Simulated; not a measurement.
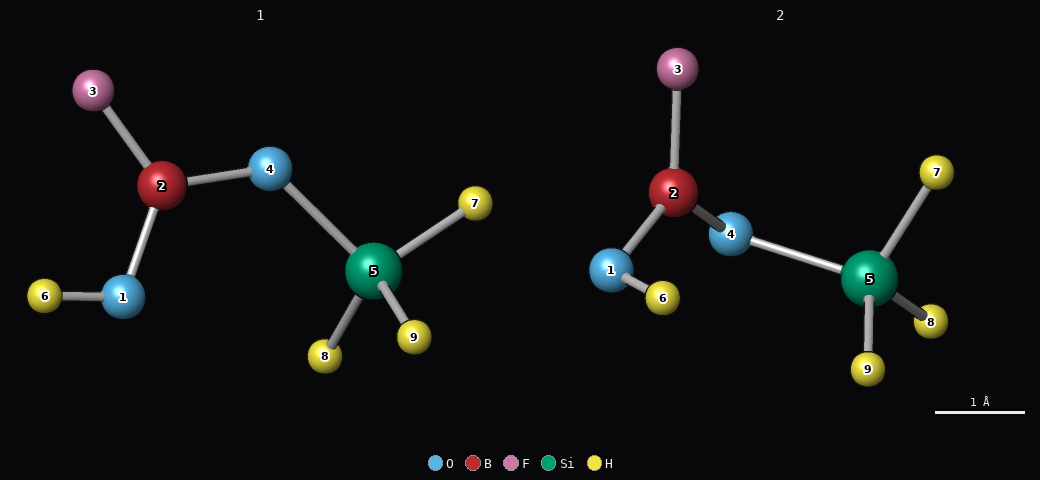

Two geometries of BSiH$_{4}$O$_{2}$F (coarse preliminary run), drawn at one scale. One is the start of a relaxation, the other its converged end. A ball-and-stick model, seen at a tilt.

Theory: RKS PBE-D4/def2-SVP. (force threshold 0.03 eV/Å; at most 200 steps)

**Which of the two is the end point?**

Structure 1 is the relaxed one. The start comes from a force field. After 26 accepted moves (27 points after the start) the energy has fallen by 1.226 eV. Largest force component: 2.9 eV/Å at the start, 0.024 eV/Å at the end. The line search rejected the trial step at point 10 of the run, counted from 0. The forces were under the threshold at step 12 (counted from 0), but the run went on from there. The atom that moves furthest after the best rigid fit is O4 (1.35 Å). Largest moves by element: O 1.35 Å, H 1.26 Å, F 0.79 Å, Si 0.30 Å, B 0.27 Å. Some distances before and after: B2–O4 1.478 → 1.361 Å, B2–F3 1.426 → 1.347 Å, O1–B2 1.427 → 1.369 Å, Si5–H8 1.458 → 1.502 Å. Among the angles between lasting bonds that change: B2–O4–Si5 107.0° → 128.8°, H7–Si5–H8 107.2° → 110.0°, B2–O1–H6 109.8° → 112.2°. Among other motions, groups turn about O4–Si5 by about 115°, O1–B2 by about 90°, B2–O4 by about 85°. The run took about 2.4 core-minutes on a shared host.
